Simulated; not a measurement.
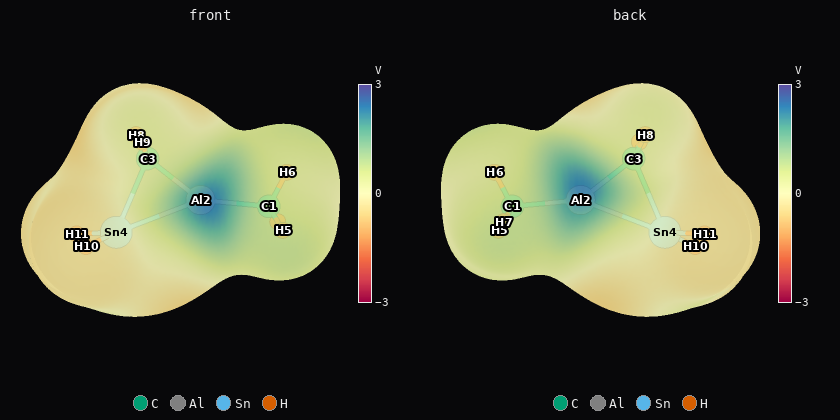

Figure 1: C2H7AlSn (SMILES [CH3][Al]1[CH2][SnH2]1). The molecular electrostatic potential painted on the density surface at 0.001 e/bohr³, seen from the front and from behind; the colour scale runs from red (negative) to blue (positive).

Geometry: PBE0-D4/def2-TZVP; core potentials replace the inner electrons of Sn.

Method: RKS PBE0-D4/def2-TZVPP.

```yaml
atoms:
  - { symbol: C, position_ang: [-1.6846, 1.7305, -0.1193] }
  - { symbol: Al, position_ang: [-0.3344, 0.3349, -0.0350] }
  - { symbol: C, position_ang: [0.6226, -0.9245, 1.0545] }
  - { symbol: Sn, position_ang: [1.4590, -1.1748, -1.0406] }
  - { symbol: H, position_ang: [-1.2489, 2.6600, -0.4977] }
  - { symbol: H, position_ang: [-2.1280, 1.9274, 0.8599] }
  - { symbol: H, position_ang: [-2.4829, 1.4470, -0.8117] }
  - { symbol: H, position_ang: [0.1232, -1.8210, 1.4281] }
  - { symbol: H, position_ang: [1.3551, -0.5837, 1.7891] }
  - { symbol: H, position_ang: [3.1422, -0.8629, -1.0423] }
  - { symbol: H, position_ang: [1.2424, -2.7898, -1.5646] }
```

Which sites attract a positive test charge, and which a negative one?

Answer. A positive charge is drawn to the negative regions and a negative charge to the positive ones. The most negative region (about −0.6 V) lies over C3, the most positive (about +2.3 V) over Al2.

Time and hardware: the PBE0-D4/def2-TZVPP single point behind this (11 atoms in its input) took 1.7 s on 4 threads of Intel Xeon 6975P-C. Command: `dft run in.yaml --threads 4 --pin off --events-out ev --progress --plain --max-ram 10444MiB`. The host was shared, and the program was a development build.
